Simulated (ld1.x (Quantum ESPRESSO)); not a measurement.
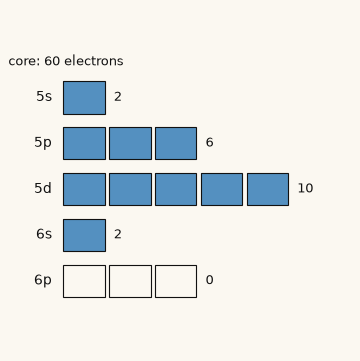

The valence shells of the reference configuration: a box for each of the 2l + 1 orbitals, shaded by the share of the shell that is filled, with the electron count at the right.

## Hg: pseudopotential generation (part 1 of 2)

Mercury (Hg, Z = 80), core [Kr] 4d10 4f14, reference valence 5s2 5p6 5d10 6s2 6p0, valence charge 20. Computed at this level: TM potential, PBE, scalar-relativistic, made with ld1.x (Quantum ESPRESSO) 7.5.

Summary:

- outcome: generated; the pseudo-atom misses its reference levels by up to 0.70 eV (6s, which has no pseudo-wave of its own)
- reference test: the pseudo-atom misses its own reference levels by up to 0.70 eV
- cutoffs needed: 110 Ry and 200 Ry (the cutoffs, on a coarse ladder, from which the occupation-weighted sum of valence levels, in a spherical-Bessel basis at the reference potential, stays within 10 and 1 mRy of its value at 400 Ry); ghost states and empty shells don't enter this sum
- ghost test: no ghost state below the valence levels in the s, p, d, f channels (spherical-Bessel basis up to 400 Ry, 20 bohr box)
- largest excitation error: +2200 meV (all-electron minus pseudo) for 5s2 5p6 5d9 6s0 6p0, out of 7 test configurations
- range over which the phases arctan(r u′/u) at the test radius agree within 0.05 rad (a looser test near the poles than one of phase shifts): s: up to about -1.4 Ry; p: up to about 1.3 Ry; d: over the whole range computed
- hardware: 1 CPU thread, shared host
- wall time: 3.2 s

Notes:

An excitation error of 2200 meV in its own tests makes this a poorly transferable potential.

The input:
```
 &input
   title='Hg', zed=80., rel=1, dft='PBE', iswitch=3,
   config='[Xe] 4f14 5d10 6s2 6p0',
   nld=3, rlderiv=1.90, eminld=-11.0, emaxld=5.0, deld=0.04
 /
 &inputp
   pseudotype=2, tm=.true., lloc=2,
   nlcc=.true., new_core_ps=.true., rcore=0.65,
   file_pseudopw='Hg.UPF', file_wfcaegen='ae.wfc', file_wfcncgen='nc.wfc', file_beta='beta', file_chi='chi'
 /
3
5S  1  0   2.00   0.00  1.22  1.22  0.0
5P  2  1   6.00   0.00  1.52  1.52  0.0
5D  3  2  10.00   0.00  1.72  1.72  0.0
 &test
   configts(1)='5s2 5p6 5d10 6s2 6p0'
 /
```

Input of the test run:
```
 &input
   title='Hg', zed=80., rel=1, dft='PBE', iswitch=2,
   config='[Xe] 4f14 5d10 6s2 6p0'
 /
 &test
   file_pseudo='Hg.UPF', nconf=8,
   configts(1)='5s2 5p6 5d10 6s2 6p0',
   configts(2)='5s2 5p6 5d10 6s1 6p0',
   configts(3)='5s2 5p6 5d10 6s0 6p0',
   configts(4)='5s2 5p6 5d9 6s0 6p0',
   configts(5)='5s2 5p6 5d10 6s1.5 6p0',
   configts(6)='5s2 5p6 5d10 6s0 6p1',
   configts(7)='5s2 5p6 5d9 6s2 6p0',
   configts(8)='5s1 5p6 5d10 6s2 6p0'
 /
```

Run as:
```bash
ld1.x < Hg.in > Hg.out
```

Log:
```
     Program LD1 v.7.5
     --------------------------- All-electron run ----------------------------

     Hg
     scalar relativistic calculation

     atomic number is 80.00
     dft =PBE   lsd =0 sic =0 latt =0  beta=0.20 tr2=1.0E-14
     Exchange-correlation= PBE
                           (   1   4   3   4   0   0   0)
     mesh =1279 r(mesh) =  98.78773 a.u. xmin = -7.00 dx = 0.01250
     1 Ry =  13.60569312 eV, c = 137.03599908

     n l     nl                  e(Ry)          e(Ha)          e(eV)
     1 0     1S 1( 2.00)     -6114.2189     -3057.1094    -83188.1858
     2 0     2S 1( 2.00)     -1083.6157      -541.8078    -14743.3425
     2 1     2P 1( 6.00)      -934.2430      -467.1215    -12711.0234
     3 0     3S 1( 2.00)      -257.1447      -128.5723     -3498.6314
     3 1     3P 1( 6.00)      -213.9981      -106.9990     -2911.5919
     4 0     4S 1( 2.00)       -56.5392       -28.2696      -769.2548
     4 1     4P 1( 6.00)       -42.3970       -21.1985      -576.8407
     3 2     3D 1(10.00)      -168.6586       -84.3293     -2294.7168
     5 0     5S 1( 2.00)        -8.6862        -4.3431      -118.1816
     5 1     5P 1( 6.00)        -4.8888        -2.4444       -66.5152
     4 2     4D 1(10.00)       -25.6322       -12.8161      -348.7442
     4 3     4F 1(14.00)        -7.0476        -3.5238       -95.8877
     5 2     5D 1(10.00)        -0.7247        -0.3624        -9.8601
     6 0     6S 1( 2.00)        -0.5010        -0.2505        -6.8165
     6 1     6P 1( 0.00)        -0.0769        -0.0384        -1.0459

     final scf error:  8.0E-15 reached in  36 iterations

     Etot =  -39245.432733 Ry,  -19622.716367 Ha, -533961.314250 eV

     Ekin =   44069.436886 Ry,   22034.718443 Ha,  599595.234369 eV
     Encl =  -97785.010459 Ry,  -48892.505229 Ha,-1330432.844334 eV
     Eh   =   15210.777881 Ry,    7605.388940 Ha,  206953.176010 eV
     Exc  =    -740.637041 Ry,    -370.318520 Ha,  -10076.880295 eV

     normalization and overlap integrals

     s(1S/1S) =  1.000000  <r> =   0.0166  <r2> =    0.0004  r(max) =   0.0102
     s(2S/2S) =  1.000000  <r> =   0.0699  <r2> =    0.0058  r(max) =   0.0589
     s(2P/2P) =  1.000000  <r> =   0.0633  <r2> =    0.0049  r(max) =   0.0488
     s(3S/3S) =  1.000000  <r> =   0.1806  <r2> =    0.0373  r(max) =   0.1662
     s(3P/3P) =  1.000000  <r> =   0.1821  <r2> =    0.0385  r(max) =   0.1662
     s(4S/4S) =  1.000000  <r> =   0.3992  <r2> =    0.1798  r(max) =   0.3746
     s(4P/4P) =  1.000000  <r> =   0.4254  <r2> =    0.2057  r(max) =   0.3938
     s(3D/3D) =  1.000000  <r> =   0.1650  <r2> =    0.0319  r(max) =   0.1361
     s(5S/5S) =  1.000000  <r> =   0.9014  <r2> =    0.9114  r(max) =   0.8232
     s(5P/5P) =  1.000000  <r> =   1.0396  <r2> =    1.2223  r(max) =   0.9328
     s(4D/4D) =  1.000000  <r> =   0.4489  <r2> =    0.2327  r(max) =   0.4037
     s(4F/4F) =  1.000000  <r> =   0.4825  <r2> =    0.2810  r(max) =   0.3653
     s(5D/5D) =  1.000000  <r> =   1.4992  <r2> =    2.6878  r(max) =   1.1682
     s(6S/6S) =  1.000000  <r> =   2.6974  <r2> =    8.3850  r(max) =   2.2100
     s(6P/6P) =  1.000000  <r> =   4.5917  <r2> =   25.5296  r(max) =   3.3383

     ------------------------ End of All-electron run ------------------------

     --------------------- Generating NC pseudopotential ---------------------

      Generating local pot.: lloc=2, matching radius rcloc =   1.7200

      Computing core charge for nlcc:

       r > 0.66 : true rho core
      Core charge pseudized with two Bessel functions
      Integrated core pseudo-charge :  39.89

      Wfc   5S  rcut= 1.213  Using Troullier-Martins method

      Wfc   5P  rcut= 1.519  Using Troullier-Martins method

     ------------------- End of pseudopotential generation -------------------

     --------------------------- All-electron run ----------------------------

     Hg
     scalar relativistic calculation

     atomic number is 80.00
     dft =PBE   lsd =0 sic =0 latt =0  beta=0.20 tr2=1.0E-14
     Exchange-correlation= PBE
                           (   1   4   3   4   0   0   0)
     mesh =1279 r(mesh) =  98.78773 a.u. xmin = -7.00 dx = 0.01250
     1 Ry =  13.60569312 eV, c = 137.03599908

     n l     nl                  e(Ry)          e(Ha)          e(eV)
     1 0     1S 1( 2.00)     -6114.2189     -3057.1094    -83188.1858
     2 0     2S 1( 2.00)     -1083.6157      -541.8078    -14743.3425
     2 1     2P 1( 6.00)      -934.2430      -467.1215    -12711.0234
     3 0     3S 1( 2.00)      -257.1447      -128.5723     -3498.6314
     3 1     3P 1( 6.00)      -213.9981      -106.9990     -2911.5919
     4 0     4S 1( 2.00)       -56.5392       -28.2696      -769.2548
     4 1     4P 1( 6.00)       -42.3970       -21.1985      -576.8407
     3 2     3D 1(10.00)      -168.6586       -84.3293     -2294.7168
     5 0     5S 1( 2.00)        -8.6862        -4.3431      -118.1816
     5 1     5P 1( 6.00)        -4.8888        -2.4444       -66.5152
     4 2     4D 1(10.00)       -25.6322       -12.8161      -348.7442
     4 3     4F 1(14.00)        -7.0476        -3.5238       -95.8877
     5 2     5D 1(10.00)        -0.7247        -0.3624        -9.8601
     6 0     6S 1( 2.00)        -0.5010        -0.2505        -6.8165
     6 1     6P 1( 0.00)        -0.0769        -0.0384        -1.0459

     final scf error:  8.0E-15 reached in  36 iterations

     Etot =  -39245.432733 Ry,  -19622.716367 Ha, -533961.314250 eV

     Ekin =   44069.436886 Ry,   22034.718443 Ha,  599595.234369 eV
     Encl =  -97785.010459 Ry,  -48892.505229 Ha,-1330432.844334 eV
     Eh   =   15210.777881 Ry,    7605.388940 Ha,  206953.176010 eV
     Exc  =    -740.637041 Ry,    -370.318520 Ha,  -10076.880295 eV

     normalization and overlap integrals

     s(1S/1S) =  1.000000  <r> =   0.0166  <r2> =    0.0004  r(max) =   0.0102
     s(2S/2S) =  1.000000  <r> =   0.0699  <r2> =    0.0058  r(max) =   0.0589
     s(2P/2P) =  1.000000  <r> =   0.0633  <r2> =    0.0049  r(max) =   0.0488
     s(3S/3S) =  1.000000  <r> =   0.1806  <r2> =    0.0373  r(max) =   0.1662
     s(3P/3P) =  1.000000  <r> =   0.1821  <r2> =    0.0385  r(max) =   0.1662
     s(4S/4S) =  1.000000  <r> =   0.3992  <r2> =    0.1798  r(max) =   0.3746
     s(4P/4P) =  1.000000  <r> =   0.4254  <r2> =    0.2057  r(max) =   0.3938
     s(3D/3D) =  1.000000  <r> =   0.1650  <r2> =    0.0319  r(max) =   0.1361
     s(5S/5S) =  1.000000  <r> =   0.9014  <r2> =    0.9114  r(max) =   0.8232
     s(5P/5P) =  1.000000  <r> =   1.0396  <r2> =    1.2223  r(max) =   0.9328
     s(4D/4D) =  1.000000  <r> =   0.4489  <r2> =    0.2327  r(max) =   0.4037
     s(4F/4F) =  1.000000  <r> =   0.4825  <r2> =    0.2810  r(max) =   0.3653
     s(5D/5D) =  1.000000  <r> =   1.4992  <r2> =    2.6878  r(max) =   1.1682
     s(6S/6S) =  1.000000  <r> =   2.6974  <r2> =    8.3850  r(max) =   2.2100
     s(6P/6P) =  1.000000  <r> =   4.5917  <r2> =   25.5296  r(max) =   3.3383

     ------------------------ End of All-electron run ------------------------

     Computing logarithmic derivative in   1.89031
     Computing logarithmic derivative in   1.89031
     Computing the partial wave expansion
     R is outside the sphere for l=    0 j= 0.00
     R is outside the sphere for l=    1 j= 0.00
       no projector for channel:   2

     ---------------------- Testing the pseudopotential ----------------------

     Hg
     scalar relativistic calculation

     atomic number is 80.00   valence charge is 20.00
     dft =PBE   lsd =0 sic =0 latt =0  beta=0.20 tr2=1.0E-14
     mesh =1279 r(mesh) =  98.78773 xmin = -7.00 dx = 0.01250

     n l     nl             e AE (Ry)        e PS (Ry)    De AE-PS (Ry)
     1 0     5S   1( 2.00)       -8.68619       -8.68622        0.00003
     2 1     5P   1( 6.00)       -4.88878       -4.88879        0.00001
     3 2     5D   1(10.00)       -0.72470       -0.72471        0.00001
     2 0     6S   1( 2.00)       -0.50100       -0.44964       -0.05136  !
     3 1     6P   1( 0.00)       -0.07687       -0.07333       -0.00354

     eps = 5.5E-15  iter = 19

     Etot =  -39245.432733 Ry,  -19622.716367 Ha, -533961.314250 eV
     Etotps =  -507.244129 Ry,    -253.622064 Ha,   -6901.407952 eV

     Ekin =      95.432465 Ry,      47.716232 Ha,    1298.424831 eV
     Encl =    -630.907566 Ry,    -315.453783 Ha,   -8583.934728 eV
     Ehrt =     260.668238 Ry,     130.334119 Ha,    3546.572055 eV
     Ecxc =    -234.018747 Ry,    -117.009374 Ha,   -3183.987263 eV
     (Ecc =    -197.949118 Ry,     -98.974559 Ha,   -2693.234951 eV)
     Epseu=       1.581482 Ry,       0.790741 Ha,      21.517152 eV

     ---------------------- End of pseudopotential test ----------------------
```

Output of the test run (extracts):
```
     ---------------------- Testing the pseudopotential ----------------------

     Hg
     scalar relativistic calculation

     atomic number is 80.00   valence charge is 20.00
     dft =PBE   lsd =0 sic =0 latt =0  beta=0.20 tr2=1.0E-14
     mesh =1279 r(mesh) =  98.78773 xmin = -7.00 dx = 0.01250

     n l     nl             e AE (Ry)        e PS (Ry)    De AE-PS (Ry)
     1 0     5S   1( 2.00)       -8.68619       -8.68622        0.00003
     2 1     5P   1( 6.00)       -4.88878       -4.88879        0.00001
     3 2     5D   1(10.00)       -0.72470       -0.72471        0.00001
     2 0     6S   1( 2.00)       -0.50100       -0.44964       -0.05136  !
     3 1     6P   1( 0.00)       -0.07687       -0.07333       -0.00354

     eps = 5.6E-15  iter = 19

     Etot =  -39245.432733 Ry,  -19622.716367 Ha, -533961.314250 eV
     Etotps =  -507.244129 Ry,    -253.622064 Ha,   -6901.407953 eV

     Ekin =      95.432465 Ry,      47.716232 Ha,    1298.424831 eV
     Encl =    -630.907566 Ry,    -315.453783 Ha,   -8583.934728 eV
     Ehrt =     260.668238 Ry,     130.334119 Ha,    3546.572055 eV
     Ecxc =    -234.018747 Ry,    -117.009374 Ha,   -3183.987263 eV
     (Ecc =    -197.949118 Ry,     -98.974559 Ha,   -2693.234951 eV)
     Epseu=       1.581482 Ry,       0.790741 Ha,      21.517152 eV

     ---------------------- End of pseudopotential test ----------------------

     ---------------------- Testing the pseudopotential ----------------------

     Hg
     scalar relativistic calculation

     atomic number is 80.00   valence charge is 20.00
     dft =PBE   lsd =0 sic =0 latt =0  beta=0.20 tr2=1.0E-14
     mesh =1279 r(mesh) =  98.78773 xmin = -7.00 dx = 0.01250

     n l     nl             e AE (Ry)        e PS (Ry)    De AE-PS (Ry)
     1 0     5S   1( 2.00)       -9.35320       -9.33384       -0.01936  !
     2 1     5P   1( 6.00)       -5.55824       -5.53884       -0.01940  !
     3 2     5D   1(10.00)       -1.38485       -1.36877       -0.01609  !
     2 0     6S   1( 1.00)       -1.08135       -1.01666       -0.06469  !
     3 1     6P   1( 0.00)       -0.54743       -0.54320       -0.00423

     eps = 7.1E-15  iter = 16

     Etot =  -39244.647215 Ry,  -19622.323607 Ha, -533950.626722 eV
     Etotps =  -506.516582 Ry,    -253.258291 Ha,   -6891.509178 eV
     dEtot_ae =       0.785519 Ry
     dEtot_ps =       0.727547 Ry,   Delta E=       0.057972 Ry

     Ekin =      95.466936 Ry,      47.733468 Ha,    1298.893840 eV
     Encl =    -618.140697 Ry,    -309.070348 Ha,   -8410.232628 eV
     Ehrt =     248.086535 Ry,     124.043267 Ha,    3375.389258 eV
     Ecxc =    -233.487748 Ry,    -116.743874 Ha,   -3176.762646 eV
     (Ecc =    -197.949118 Ry,     -98.974559 Ha,   -2693.234951 eV)
     Epseu=       1.558392 Ry,       0.779196 Ha,      21.202999 eV

     ---------------------- End of pseudopotential test ----------------------

     ---------------------- Testing the pseudopotential ----------------------

     Hg
     scalar relativistic calculation

     atomic number is 80.00   valence charge is 20.00
     dft =PBE   lsd =0 sic =0 latt =0  beta=0.20 tr2=1.0E-14
     mesh =1279 r(mesh) =  98.78773 xmin = -7.00 dx = 0.01250

     n l     nl             e AE (Ry)        e PS (Ry)    De AE-PS (Ry)
     1 0     5S   1( 2.00)      -10.09865      -10.05750       -0.04115  !
     2 1     5P   1( 6.00)       -6.30509       -6.26452       -0.04057  !
     3 2     5D   1(10.00)       -2.11540       -2.08322       -0.03218  !
     2 0     6S   1( 0.00)       -1.71684       -1.63966       -0.07717  !
     3 1     6P   1( 0.00)       -1.09195       -1.08887       -0.00307

     eps = 6.8E-17  iter = 12

     Etot =  -39243.252559 Ry,  -19621.626280 Ha, -533931.651471 eV
     Etotps =  -505.192304 Ry,    -252.596152 Ha,   -6873.491459 eV
     dEtot_ae =       2.180174 Ry
     dEtot_ps =       2.051824 Ry,   Delta E=       0.128350 Ry

     Ekin =      95.325437 Ry,      47.662718 Ha,    1296.968640 eV
     Encl =    -603.877775 Ry,    -301.938887 Ha,   -8216.175688 eV
     Ehrt =     234.728515 Ry,     117.364257 Ha,    3193.644138 eV
     Ecxc =    -232.895677 Ry,    -116.447838 Ha,   -3168.707109 eV
     (Ecc =    -197.949118 Ry,     -98.974559 Ha,   -2693.234951 eV)
     Epseu=       1.527196 Ry,       0.763598 Ha,      20.778561 eV

     ---------------------- End of pseudopotential test ----------------------

     ---------------------- Testing the pseudopotential ----------------------

     Hg
     scalar relativistic calculation

     atomic number is 80.00   valence charge is 20.00
     dft =PBE   lsd =0 sic =0 latt =0  beta=0.20 tr2=1.0E-14
     mesh =1279 r(mesh) =  98.78773 xmin = -7.00 dx = 0.01250

     n l     nl             e AE (Ry)        e PS (Ry)    De AE-PS (Ry)
     1 0     5S   1( 2.00)      -11.20317      -11.15591       -0.04726  !
     2 1     5P   1( 6.00)       -7.39022       -7.34463       -0.04558  !
     3 2     5D   1( 9.00)       -3.12207       -3.08637       -0.03570  !
     2 0     6S   1( 0.00)       -2.51028       -2.41433       -0.09595  !
     3 1     6P   1( 0.00)       -1.77067       -1.76442       -0.00625  !

     eps = 1.6E-15  iter = 10

     Etot =  -39240.641436 Ry,  -19620.320718 Ha, -533896.125328 eV
     Etotps =  -502.614497 Ry,    -251.307248 Ha,   -6838.418601 eV
     dEtot_ae =       4.791297 Ry
     dEtot_ps =       4.629632 Ry,   Delta E=       0.161665 Ry

     Ekin =      93.048628 Ry,      46.524314 Ha,    1265.991075 eV
     Encl =    -581.687767 Ry,    -290.843883 Ha,   -7914.265246 eV
     Ehrt =     216.221469 Ry,     108.110735 Ha,    2941.842959 eV
     Ecxc =    -231.756706 Ry,    -115.878353 Ha,   -3153.210625 eV
     (Ecc =    -197.949118 Ry,     -98.974559 Ha,   -2693.234951 eV)
     Epseu=       1.559879 Ry,       0.779940 Ha,      21.223236 eV

     ---------------------- End of pseudopotential test ----------------------

     ---------------------- Testing the pseudopotential ----------------------

     Hg
     scalar relativistic calculation

     atomic number is 80.00   valence charge is 20.00
     dft =PBE   lsd =0 sic =0 latt =0  beta=0.20 tr2=1.0E-14
     mesh =1279 r(mesh) =  98.78773 xmin = -7.00 dx = 0.01250

     n l     nl             e AE (Ry)        e PS (Ry)    De AE-PS (Ry)
     1 0     5S   1( 2.00)       -9.00864       -8.99902       -0.00961  !
     2 1     5P   1( 6.00)       -5.21253       -5.20282       -0.00971  !
     3 2     5D   1(10.00)       -1.04467       -1.03639       -0.00828  !
     2 0     6S   1( 1.50)       -0.78314       -0.72476       -0.05838  !
     3 1     6P   1( 0.00)       -0.29976       -0.29570       -0.00406

     eps = 9.3E-15  iter = 17

     Etot =  -39245.112551 Ry,  -19622.556276 Ha, -533956.957947 eV
     Etotps =  -506.951306 Ry,    -253.475653 Ha,   -6897.423896 eV
     dEtot_ae =       0.320182 Ry
     dEtot_ps =       0.292823 Ry,   Delta E=       0.027360 Ry

     Ekin =      95.469292 Ry,      47.734646 Ha,    1298.925892 eV
     Encl =    -624.739996 Ry,    -312.369998 Ha,   -8500.020671 eV
     Ehrt =     254.511739 Ry,     127.255869 Ha,    3462.808615 eV
     Ecxc =    -233.763356 Ry,    -116.881678 Ha,   -3180.512479 eV
     (Ecc =    -197.949118 Ry,     -98.974559 Ha,   -2693.234951 eV)
     Epseu=       1.571015 Ry,       0.785507 Ha,      21.374747 eV

     ---------------------- End of pseudopotential test ----------------------

     ---------------------- Testing the pseudopotential ----------------------

     Hg
     scalar relativistic calculation

     atomic number is 80.00   valence charge is 20.00
     dft =PBE   lsd =0 sic =0 latt =0  beta=0.20 tr2=1.0E-14
     mesh =1279 r(mesh) =  98.78773 xmin = -7.00 dx = 0.01250

     n l     nl             e AE (Ry)        e PS (Ry)    De AE-PS (Ry)
     1 0     5S   1( 2.00)       -9.49207       -9.45289       -0.03917  !
     2 1     5P   1( 6.00)       -5.69750       -5.65935       -0.03815  !
     3 2     5D   1(10.00)       -1.51465       -1.48380       -0.03085  !
     2 0     6S   1( 0.00)       -1.17228       -1.09615       -0.07613  !
     3 1     6P   1( 1.00)       -0.61591       -0.60233       -0.01358  !

     eps = 9.3E-15  iter = 16

     Etot =  -39244.102581 Ry,  -19622.051290 Ha, -533943.216600 eV
     Etotps =  -506.032757 Ry,    -253.016379 Ha,   -6884.926408 eV
     dEtot_ae =       1.330153 Ry
     dEtot_ps =       1.211371 Ry,   Delta E=       0.118782 Ry

     Ekin =      95.703581 Ry,      47.851791 Ha,    1302.113558 eV
     Encl =    -615.832729 Ry,    -307.916365 Ha,   -8378.831129 eV
     Ehrt =     245.862554 Ry,     122.931277 Ha,    3345.130460 eV
     Ecxc =    -233.339382 Ry,    -116.669691 Ha,   -3174.744019 eV
     (Ecc =    -197.949118 Ry,     -98.974559 Ha,   -2693.234951 eV)
     Epseu=       1.573218 Ry,       0.786609 Ha,      21.404722 eV

     ---------------------- End of pseudopotential test ----------------------
```

(Continued in part 2.)
